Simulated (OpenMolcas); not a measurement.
**One shape, several levels: BH3 (borane)**

We compute a comparison of 3 runs (B3LYP/6-31G, PBE/6-31G, PBE0/6-31G) of BH3 (borane). 

Program for the calculation: OpenMolcas 26.06.

## Step 1: The molecule

The species is BH3 (4 atoms), meant as a singlet with charge 0. As SMILES, `B`. The B1–H3 distance was set to 2.089 Å, away from the relaxed value. At this shape a bond of the SMILES string is far longer than usual.

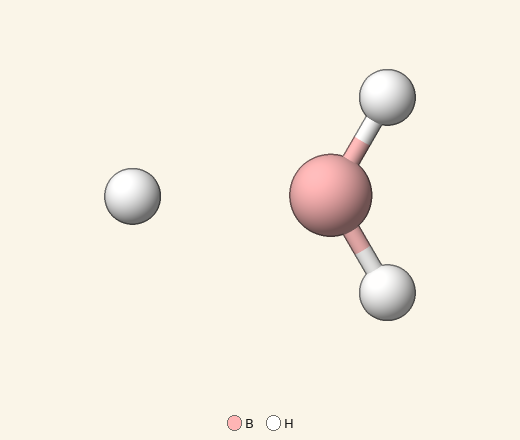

The structure, seen from a chosen angle (boron pink, hydrogen white).

## Step 2: The energy at B3LYP/6-31G (run 1)

The input, test.input:

```
>>> EXPORT MOLCAS_PRINT=2

&GATEWAY
 BASLIB=$CurrDir
 COORD
 4
 angstrom
 B        0.231472       0.852412      -0.041174
 H        1.199772       1.249212       0.532726
 H       -0.276200      -1.171800       0.043000
 H       -0.446828       1.612412      -0.662974
 BASIS=6-31G
 GROUP=NoSym

&SEWARD
 GRIDINPUT
 Grid=UltraFine
 End of Grid

&SCF
 KSDFT=B3LYP
 THRESHOLDS=1e-10 1e-07 1e-07 1e-05
 PRORBITALS=1 1
```

The basis set 6-31G is read from a file made from the Basis Set Exchange's data (not shown).

Command:

```
$ export MOLCAS_MEM=1860
$ pymolcas test.input > test.log
```

The log of the run:

```text
--- Start Module: gateway ---
[...]
--- Stop Module: gateway /rc=_RC_ALL_IS_WELL_ ---
--- Start Module: seward ---
[...]
      Basis functions           15
--- Stop Module: seward /rc=_RC_ALL_IS_WELL_ ---
--- Start Module: scf ---
[...]
       Convergence after  10 Iterations
[...]
::    Total KS-DFT energy                             -26.4969759419
[...]
      Total spin, S                                     0.0000000000
[...]
      Total electronic charge=    8.000000
      Total            charge=   -0.000000
[...]
      Dipole Moment (debye):
      Origin of the operator (angstrom)=    0.2158    0.7901   -0.0386
                   X=  3.4128E-01               Y=  1.3607E+00               Z= -5.6681E-02           Total=  1.4040E+00
      Quadrupole Moment (debye*angstrom):
[...]
--- Stop Module: scf /rc=_RC_ALL_IS_WELL_ ---
[...]
```

It took 4.2 s on 1 thread of AMD EPYC 7R43 (Zen 3), shared host; peak memory 0.37 GiB.

## Step 3: The energy at PBE/6-31G (run 2)

The input, test.input:

```
&GATEWAY
 BASLIB = $CurrDir
 COORD
 4
 angstrom
 B        0.231472       0.852412      -0.041174
 H        1.199772       1.249212       0.532726
 H       -0.276200      -1.171800       0.043000
 H       -0.446828       1.612412      -0.662974
 BASIS = 6-31G
 GROUP = NoSym

&SEWARD
 GRIDINPUT
 Grid=UltraFine
 End of Grid

&SCF
 KSDFT = PBE
 THRESHOLDS = 1e-10 1e-07 1e-07 1e-05
 PRORBITALS = 1 1
```

The basis set 6-31G is read from a file made from the Basis Set Exchange's data (not shown).

Command:

```
$ export MOLCAS_MEM=1860
$ pymolcas test.input > test.log
```

The log of the run:

```text
--- Start Module: gateway ---
[...]
--- Stop Module: gateway /rc=_RC_ALL_IS_WELL_ ---
--- Start Module: seward ---
[...]
      Basis functions           15
--- Stop Module: seward /rc=_RC_ALL_IS_WELL_ ---
--- Start Module: scf ---
[...]
       Convergence after  12 Iterations
[...]
::    Total KS-DFT energy                             -26.4337649530
[...]
      Total spin, S                                     0.0000000000
[...]
      Total electronic charge=    8.000000
      Total            charge=   -0.000000
[...]
      Dipole Moment (debye):
      Origin of the operator (angstrom)=    0.2158    0.7901   -0.0386
                   X=  3.2024E-01               Y=  1.2768E+00               Z= -5.3180E-02           Total=  1.3174E+00
      Quadrupole Moment (debye*angstrom):
[...]
--- Stop Module: scf /rc=_RC_ALL_IS_WELL_ ---
[...]
```

It took 4.5 s on 1 thread of AMD EPYC 7R43 (Zen 3), shared host; peak memory 0.37 GiB.

## Step 4: A single-point energy at PBE0/6-31G (run 3)

The input, test.inp:

```
* BH3 Kohn-Sham DFT
&GATEWAY
BASLIB=$CurrDir
COORD
4
angstrom
B        0.231472       0.852412      -0.041174
H        1.199772       1.249212       0.532726
H       -0.276200      -1.171800       0.043000
H       -0.446828       1.612412      -0.662974
BASIS=6-31G
GROUP=NoSym
&SEWARD
GRIDINPUT
Grid=UltraFine
End of Grid
&SCF
KSDFT=PBE0
THRESHOLDS=1e-10 1e-07 1e-07 1e-05
PRORBITALS=1 1
```

The basis set 6-31G is read from a file made from the Basis Set Exchange's data (not shown).

Command:

```
$ export MOLCAS_MEM=1860
$ pymolcas test.inp > test.log
```

The log of the run:

```text
--- Start Module: gateway ---
[...]
--- Stop Module: gateway /rc=_RC_ALL_IS_WELL_ ---
--- Start Module: seward ---
[...]
      Basis functions           15
--- Stop Module: seward /rc=_RC_ALL_IS_WELL_ ---
--- Start Module: scf ---
[...]
       Convergence after   9 Iterations
[...]
::    Total KS-DFT energy                             -26.4391749217
[...]
      Total spin, S                                     0.0000000000
[...]
      Total electronic charge=    8.000000
      Total            charge=   -0.000000
[...]
      Dipole Moment (debye):
      Origin of the operator (angstrom)=    0.2158    0.7901   -0.0386
                   X=  3.3385E-01               Y=  1.3310E+00               Z= -5.5447E-02           Total=  1.3734E+00
      Quadrupole Moment (debye*angstrom):
[...]
--- Stop Module: scf /rc=_RC_ALL_IS_WELL_ ---
[...]
```

It took 3.9 s on 1 thread of AMD EPYC 7R43 (Zen 3), shared host; peak memory 0.37 GiB.

## Step 5: The series

| run | level | energy (Eh) | dipole moment (D) | HOMO energy (eV) | LUMO energy (eV) | wall time |
| --- | --- | --- | --- | --- | --- | --- |
| 1 | B3LYP/6-31G | -26.496976 | 1.40 | -7.27 | -2.35 | 4.2 s |
| 2 | PBE/6-31G | -26.433765 | 1.32 | -6.36 | -3.23 | 4.5 s |
| 3 | PBE0/6-31G | -26.439175 | 1.37 | -7.49 | -2.14 | 3.9 s |

## Step 6: What came out

| quantity | value |
| --- | --- |
| run 3: total energy | -26.43917 Eh |
| run 3: dipole moment | 1.37 D |
| run 3: HOMO energy | -7.49 eV |
| run 3: LUMO energy | -2.14 eV |
| run 3: HOMO–LUMO gap | 5.34 eV |

**Reading.** The dipole moment (its size) runs from 1.32 D (PBE/6-31G) to 1.40 D (B3LYP/6-31G). The HOMO–LUMO gap runs from 3.13 eV (PBE/6-31G) to 5.34 eV (PBE0/6-31G). Totals of different functionals can't be ranked against each other. All runs together took 13 s, the longest 4.5 s.
